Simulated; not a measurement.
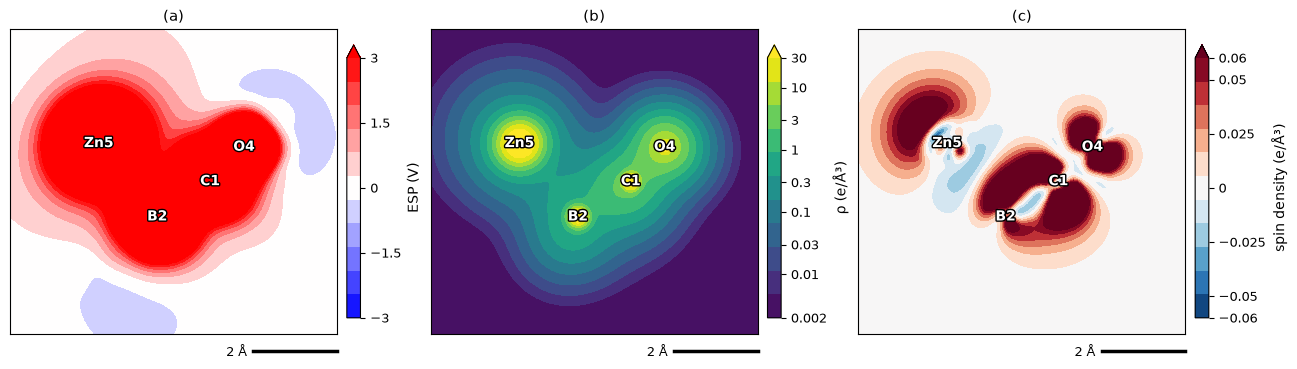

Figure. CHBFOZn (doublet). (a) electrostatic potential; (b) electron density; (c) spin density (α minus β) on the plane of atoms C1, B2 and Zn5.

Geometry: B3LYP/6-31G*.

Theory: isolated molecule in a Gaussian basis; Kohn-Sham density functional theory, functional PBE0.

```yaml
atoms:
  - { symbol: C, position_ang: [-2.0918, 1.0435, 0.1082] }
  - { symbol: B, position_ang: [-1.7989, 0.9899, 1.5917] }
  - { symbol: F, position_ang: [-2.5546, 1.7513, 2.4423] }
  - { symbol: O, position_ang: [-2.0744, 1.1227, -1.0532] }
  - { symbol: Zn, position_ang: [0.1152, 2.1605, 1.4440] }
  - { symbol: H, position_ang: [-1.3969, -0.0893, 1.9245] }
```

Read the bonding off the picture.

Answer. The section cuts through C, B, O and Zn sites. C–O (1.16 Å): ρ at the midpoint is about 3.8 e/Å³. C–B (1.51 Å): ρ at the midpoint is about 1.4 e/Å³. Zn–B (2.25 Å): ρ at the midpoint is about 0.39 e/Å³. The unpaired spin (1 electron) lies mostly on Zn5 (about 0.5), C1 (about 0.2), O4 (about 0.1) and B2 (about 0.1), in electrons by Hirshfeld's partition. Outside the dense part of the molecule the potential is most negative (−0.5 V) near O4.

The run behind this (6 atoms in its input) took 7.8 s of wall time on 2 threads of Intel Xeon 6975P-C (Granite Rapids). The command was `dft run input.yaml --threads 2 --pin off --max-ram 4350MiB --events-out events.jsonl --progress --plain --runs-dir runs`. The host was shared, so the time is rough. The program was a development build.
